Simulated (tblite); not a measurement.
Frequency calculation of C$_{6}$H$_{11}$Si (charge +1)

C$_{6}$H$_{11}$Si, charge +1, SMILES CC#C[Si+](C)CC, computed with GFN2-xTB harmonic vibrations, gas phase (tblite 0.8.0).

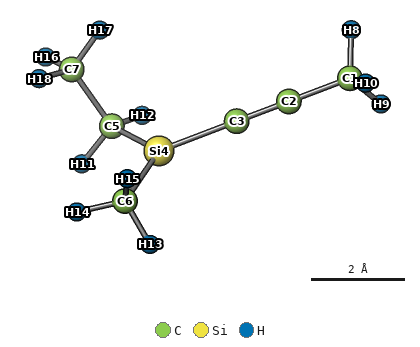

The structure (ball-and-stick view, seen at a tilt; atoms are numbered from 1 in the order of the input). Bond lengths as drawn: C–C 1.22 to 1.54 Å, C–H 1.09 Å and C–Si 1.81 to 1.89 Å.

### Key numbers

```tsv
quantity	value
outcome	converged
total energy	−535.9890 eV
zero-point energy	92.4150 kcal/mol
hardware	1 CPU thread, shared host
wall time	0.57 s
peak memory	0.88 GiB
```

### Input
```
{"job": {"kind": "ir", "xc": "GFN2-xTB", "basis": "xTB"}, "charge": 1, "multiplicity": 1}
C      3.923005    -0.129797    -0.046106
C      2.507008    -0.219504     0.070014
C      1.298230    -0.293850     0.169228
Si    -0.505920    -0.412111     0.308499
C     -1.572013     0.308168    -1.074161
C     -1.281622    -1.138457     1.858396
C     -1.989180     1.760297    -0.789594
H      4.203514     0.845411    -0.444391
H      4.286839    -0.903512    -0.722799
H      4.388975    -0.265057     0.929890
H     -2.476071    -0.294077    -1.209335
H     -1.030468     0.279693    -2.024519
H     -1.025355    -2.191379     1.970724
H     -2.369856    -1.062781     1.840230
H     -0.927378    -0.628350     2.753974
H     -2.596656     2.128785    -1.611703
H     -1.121609     2.407995    -0.695358
H     -2.576230     1.835948     0.122077
```

The first line tells a small driver script what to run in tblite; the rest is the geometry in Å.

Command:
```bash
OMP_NUM_THREADS=1 python <driver script> task.json out
```

### Log
```
mode    cm-1     km/mol
  1     -12.6      0.08
  2      20.2      0.42
  3      41.9      0.13
  4      73.0      0.07
  5      96.4      0.93
  6     138.6      5.12
  7     180.3      8.40
  8     213.8     38.05
  9     243.9     10.57
 10     321.0     14.79
 11     328.5      7.04
 12     350.5     12.02
 13     535.8     25.72
 14     712.4     13.05
 15     734.1     60.37
 16     797.8     57.37
 17     826.1    140.58
 18     843.3    191.53
 19     977.0     18.34
 20     985.2     28.48
 21     987.3     10.86
 22    1017.0      2.44
 23    1044.7     32.96
 24    1162.3     12.43
 25    1206.9      5.69
 26    1257.3      9.46
 27    1352.9     56.53
 28    1366.0     50.22
 29    1389.5     24.04
 30    1390.6     22.66
 31    1404.2     11.39
 32    1412.7      7.90
 33    1419.4      6.78
 34    1429.1      1.88
 35    1491.3      5.85
 36    1497.9     10.77
 37    2257.6    918.48
 38    2946.2      7.90
 39    2958.1      8.30
 40    2997.6      9.46
 41    3006.5      0.87
 42    3011.0      0.55
 43    3011.9      3.28
 44    3014.9      4.69
 45    3018.9     14.27
 46    3048.2     18.78
 47    3052.4     11.96
 48    3060.7      5.58
ZPE 386.667  H(298)-E 419.041  G(298)-E 289.261 kJ/mol  S 435.28 J/(mol K)
```

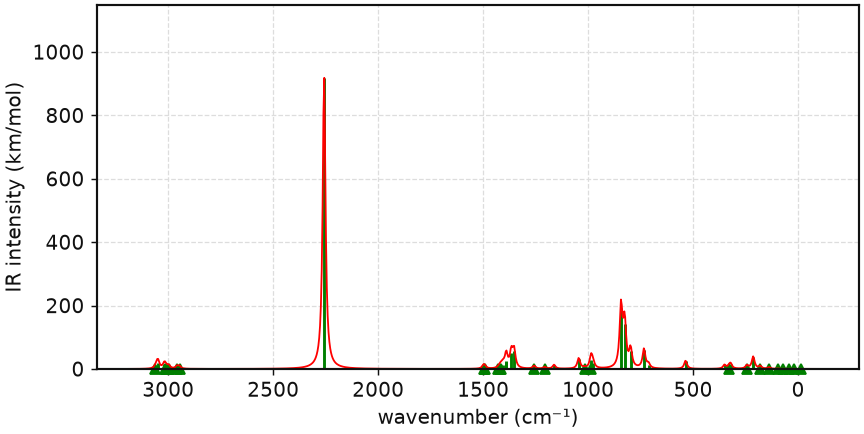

Harmonic infrared spectrum, unscaled: sticks (degenerate modes added up, dark ones marked on the axis) with a Lorentzian envelope of 16 cm⁻¹ full width, scaled to the tallest stick; imaginary modes are drawn at negative wavenumbers. 48 modes from 13i to 3061 cm⁻¹, 1 imaginary beyond 8i (13i cm⁻¹): not a clean minimum; so soft a mode can be a shallow saddle, an incomplete relaxation or noise of the force constants. The strongest line is at 2258 cm⁻¹ (918 km/mol).

Hardware used: one thread of Arm Neoverse V2. The machine was shared with other jobs.
